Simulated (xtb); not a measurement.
## Energy and gradient calculation of GeAs2H6

The run: energy and gradient calculation of GeAs2H6. Method and program: GFN1-xTB (xtb 6.7.1).

A bond length was changed on purpose from its optimised value.

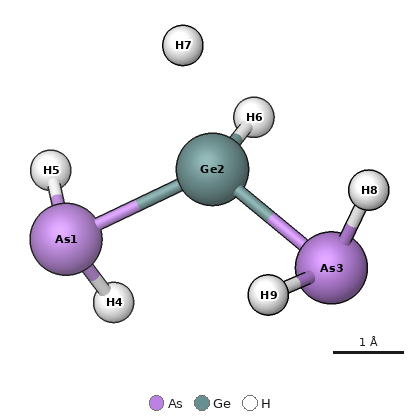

Fig. 1: The structure (ball-and-stick view, seen at a tilt; atoms are numbered from 1 in the order of the input). Sticks mark near contacts. Bond lengths as drawn: As–Ge 2.41 Å, As–H 1.50 to 1.51 Å and Ge–H 1.53 Å.

Input (in.coord)
```
$coord angs
    -1.8631070     1.1506290    -1.0952010  As
    -0.0130870    -0.2807910    -0.5156410  Ge
    -0.4996670    -2.3742710     0.5758890  As
    -2.4392570     0.0781890    -1.9802510  H
    -1.1233770     1.7039690    -2.2788810  H
     0.8566230    -0.5754610    -1.7441410  H
     1.4846200     0.9601600     0.7128600  H
     0.7873630    -2.3238710     1.3470890  H
    -1.1840170    -1.6477610     1.7022690  H
$end
```

Launched with:
```bash
xtb --gfn 1 --grad --json --parallel 1 -- in.coord | tee in.out
```

Log
```
* xtb version 6.7.1
   ID    Z sym.   atoms
    1   33 As     1, 3
    2   32 Ge     2
    3    1 H      4-9

           -------------------------------------------------
          |                Calculation Setup                |
           -------------------------------------------------

          program call               : xtb --gfn 1 --grad --json --parallel 1 -- in.coord
          coordinate file            : in.coord
          omp threads                :                     1

molecular fragmentation (1/2 indicates fragments):
111111211
# atoms in fragment 1/2:     8     1
 fragment masses (1/2) :      227.51        1.01
CMA distance (Bohr)    :   5.501
constraining FC (au)   :  0.0500

           -------------------------------------------------
          |                 G F N 1 - x T B                 |
           -------------------------------------------------

      * Hamiltonian:
        H0-scaling (s, p, d)           1.850000    2.250000    2.000000
        zeta-weighting                 0.000000
      * Dispersion:
        s8                             2.400000
        a1                             0.630000
        a2                             5.000000
        s9                             0.000000
      * Repulsion:
        kExp                           1.500000
        rExp                           1.000000
      * Coulomb:
        alpha                          2.000000
        third order                    atomic
        anisotropic                    false
      * Halogen bond correction:
        rad-scale                      1.300000
        damping                        0.440000

          ...................................................
          :                      SETUP                      :
          :.................................................:
          :  # basis functions                  42          :
          :  # atomic orbitals                  39          :
          :  # shells                           21          :
          :  # electrons                        20          :
          :  # halogen bonds                     0          :
          :  max. iterations                   250          :
          :  Hamiltonian                  GFN1-xTB          :
          :  restarted?                      false          :
          :  GBSA solvation                  false          :
          :  PC potential                    false          :
          :  electronic temp.          300.0000000     K    :
          :  accuracy                    1.0000000          :
          :  -> integral cutoff          0.2500000E+02      :
          :  -> integral neglect         0.1000000E-07      :
          :  -> SCF convergence          0.1000000E-05 Eh   :
          :  -> wf. convergence          0.2000000E-04 e    :
          :  Broyden damping             0.4000000          :
          :  net charge                          0          :
          :  unpaired electrons                  0          :
          ...................................................

 iter      E             dE          RMSdq      gap      omega  full diag
   1     -9.2423800 -0.924238E+01  0.474E+00    2.40       0.0  T
   2     -8.7170976  0.525282E+00  0.643E+00    2.64       1.0  T
   3     -9.5437866 -0.826689E+00  0.215E+00    3.09       1.0  T
   4     -9.6082401 -0.644535E-01  0.111E+00    3.42       1.0  T
   5     -9.6259203 -0.176802E-01  0.453E-01    3.30       1.0  T
   6     -9.6293159 -0.339555E-02  0.226E-01    3.31       1.0  T
   7     -9.6304322 -0.111635E-02  0.518E-02    3.34       1.0  T
   8     -9.6304576 -0.254130E-04  0.167E-02    3.35       2.0  T
   9     -9.6304573  0.315278E-06  0.773E-03    3.35       4.3  T
  10     -9.6304586 -0.126496E-05  0.757E-04    3.35      44.1  T
  11     -9.6304586 -0.252871E-08  0.402E-04    3.35      82.9  T
  12     -9.6304586 -0.301575E-08  0.115E-04    3.35     290.6  T
  13     -9.6304586 -0.268747E-09  0.135E-05    3.35    2461.7  T

   *** convergence criteria satisfied after 13 iterations ***

         #    Occupation            Energy/Eh            Energy/eV
      -------------------------------------------------------------
         1        2.0000           -0.7247549             -19.7216
       ...           ...                  ...                  ...
         4        2.0000           -0.4921905             -13.3932
         5        2.0000           -0.4890835             -13.3086
         6        2.0000           -0.4685099             -12.7488
         7        2.0000           -0.4632913             -12.6068
         8        2.0000           -0.4290245             -11.6744
         9        2.0000           -0.4012155             -10.9176
        10        2.0000           -0.3991309             -10.8609 (HOMO)
        11                         -0.2759563              -7.5092 (LUMO)
        12                         -0.2290540              -6.2329
        13                         -0.2154887              -5.8637
        14                         -0.2043102              -5.5596
        15                         -0.1856125              -5.0508
       ...                                ...                  ...
        39                          1.0178465              27.6970
      -------------------------------------------------------------
                  HL-Gap            0.1231746 Eh            3.3518 eV
             Fermi-level           -0.3375436 Eh           -9.1850 eV

 SCC (total)                   0 d,  0 h,  0 min,  0.007 sec
 SCC setup                      ...        0 min,  0.000 sec (  1.002%)
 Dispersion                     ...        0 min,  0.000 sec (  0.514%)
 classical contributions        ...        0 min,  0.000 sec (  0.222%)
 integral evaluation            ...        0 min,  0.002 sec ( 21.936%)
 iterations                     ...        0 min,  0.003 sec ( 37.394%)
 molecular gradient             ...        0 min,  0.003 sec ( 37.652%)
 printout                       ...        0 min,  0.000 sec (  1.132%)

         :::::::::::::::::::::::::::::::::::::::::::::::::::::
         ::                     SUMMARY                     ::
         :::::::::::::::::::::::::::::::::::::::::::::::::::::
         :: total energy              -9.601775249608 Eh    ::
         :: gradient norm              0.057181736783 Eh/a0 ::
         :: HOMO-LUMO gap              3.351751434754 eV    ::
         ::.................................................::
         :: SCC energy                -9.630458595519 Eh    ::
         :: -> electrostatic           0.012558506117 Eh    ::
         :: repulsion energy           0.032441037581 Eh    ::
         :: dispersion energy         -0.003757691669 Eh    ::
         :: halogen bond corr.         0.000000000000 Eh    ::
         :: add. restraining           0.000000000000 Eh    ::
         :: total charge              -0.000000000000 e     ::
         :::::::::::::::::::::::::::::::::::::::::::::::::::::

           -------------------------------------------------
          |                Property Printout                |
           -------------------------------------------------

    * Orbital Energies and Occupations

         #    Occupation            Energy/Eh            Energy/eV
      -------------------------------------------------------------
         1        2.0000           -0.7247549             -19.7216
         2        2.0000           -0.7225411             -19.6613
         3        2.0000           -0.5671761             -15.4336
         4        2.0000           -0.4921905             -13.3932
         5        2.0000           -0.4890835             -13.3086
         6        2.0000           -0.4685099             -12.7488
         7        2.0000           -0.4632913             -12.6068
         8        2.0000           -0.4290245             -11.6744
         9        2.0000           -0.4012155             -10.9176
        10        2.0000           -0.3991309             -10.8609 (HOMO)
        11                         -0.2759563              -7.5092 (LUMO)
        12                         -0.2290540              -6.2329
        13                         -0.2154887              -5.8637
        14                         -0.2043102              -5.5596
        15                         -0.1856125              -5.0508
        16                         -0.1584236              -4.3109
        17                         -0.1271587              -3.4602
        18                         -0.1201173              -3.2686
        19                         -0.0978599              -2.6629
        20                         -0.0846677              -2.3039
        21                         -0.0822991              -2.2395
       ...                                ...                  ...
        39                          1.0178465              27.6970
      -------------------------------------------------------------
                  HL-Gap            0.1231746 Eh            3.3518 eV
             Fermi-level           -0.3375436 Eh           -9.1850 eV

  Mulliken/CM5 charges         n(s)   n(p)   n(d)
     1As    0.07712 -0.04439   1.844  3.022  0.057
     2Ge    0.07082 -0.01075   1.454  2.014  0.461
     3As    0.07698 -0.04466   1.845  3.020  0.058
     4H    -0.00527  0.05820   1.005  0.000  0.000
     5H    -0.00114  0.06266   1.001  0.000  0.000
     6H    -0.06667 -0.00583   1.067  0.000  0.000
     7H    -0.15124 -0.14198   1.151  0.000  0.000
     8H     0.00471  0.06855   0.995  0.000  0.000
     9H    -0.00531  0.05819   1.005  0.000  0.000

Wiberg/Mayer (AO) data.
largest (>0.10) Wiberg bond orders for each atom

 ---------------------------------------------------------------------------
     #   Z sym  total        # sym  WBO       # sym  WBO       # sym  WBO
 ---------------------------------------------------------------------------
     1  33 As   3.102 --     2 Ge   1.066     5 H    0.949     4 H    0.935
     2  32 Ge   4.098 --     3 As   1.085     1 As   1.066     6 H    0.917
                             7 H    0.816
     3  33 As   3.125 --     2 Ge   1.085     8 H    0.944     9 H    0.941
     4   1 H    1.003 --     1 As   0.935
     5   1 H    1.004 --     1 As   0.949
     6   1 H    0.999 --     2 Ge   0.917
     7   1 H    0.974 --     2 Ge   0.816
     8   1 H    1.005 --     3 As   0.944
     9   1 H    1.003 --     3 As   0.941
 ---------------------------------------------------------------------------

Topologies differ in total number of bonds
Writing topology from bond orders to xtbtopo.mol

 dipole moment from electron density (au)
     X       Y       Z
  -0.9851  -0.7241  -0.5080  total (Debye):    3.365

           -------------------------------------------------
          | TOTAL ENERGY               -9.601775249608 Eh   |
          | GRADIENT NORM               0.057181736783 Eh/α |
          | HOMO-LUMO GAP               3.351751434754 eV   |
           -------------------------------------------------

------------------------------------------------------------------------
------------------------------------------------------------------------
 total:
 *  cpu-time:     0 d,  0 h,  0 min,  0.012 sec
 * ratio c/w:     0.999 speedup
 SCF:
 *  cpu-time:     0 d,  0 h,  0 min,  0.007 sec
 * ratio c/w:     0.998 speedup
```

Standard error
```
normal termination of xtb
```

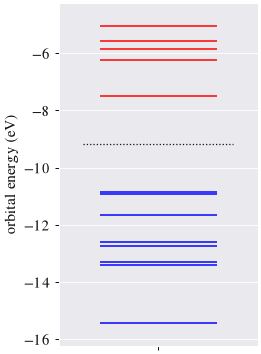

Fig. 2: Orbital energies near the frontier; the dotted line parts filled from empty levels, and levels within 0.02 eV of each other stand side by side. Highest filled −10.86 eV, lowest empty −7.51 eV, 3.35 eV apart.

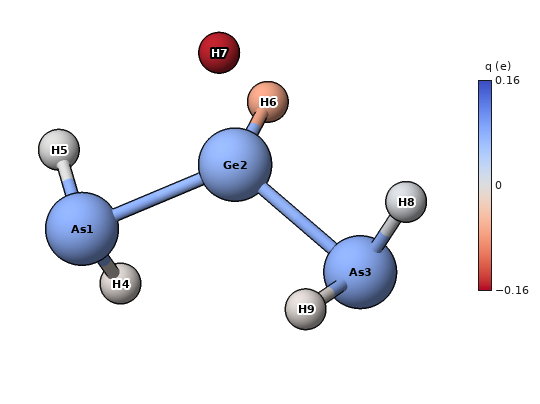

Fig. 3: Mulliken charges, as the colour of each atom (ball-and-stick view, seen at a tilt; atoms are numbered from 1 in the order of the input). By element: As +0.08, Ge +0.07 and H −0.15 to 0.00 e.

Summary

| quantity | value |
| --- | --- |
| outcome | converged |
| electrons treated | 20 |
| total energy | −9.601775 hartree |
| dispersion energy | −0.003758 hartree |
| basis functions | 42 |
| largest force | 2.176 eV/Å |
| HOMO | −10.86 eV |
| LUMO | −7.51 eV |
| dipole moment | 3.36 D |
| hardware | 1 thread of AMD EPYC (Zen 5), 192 GiB of memory available, shared host |
| peak memory | 0.069 GiB |
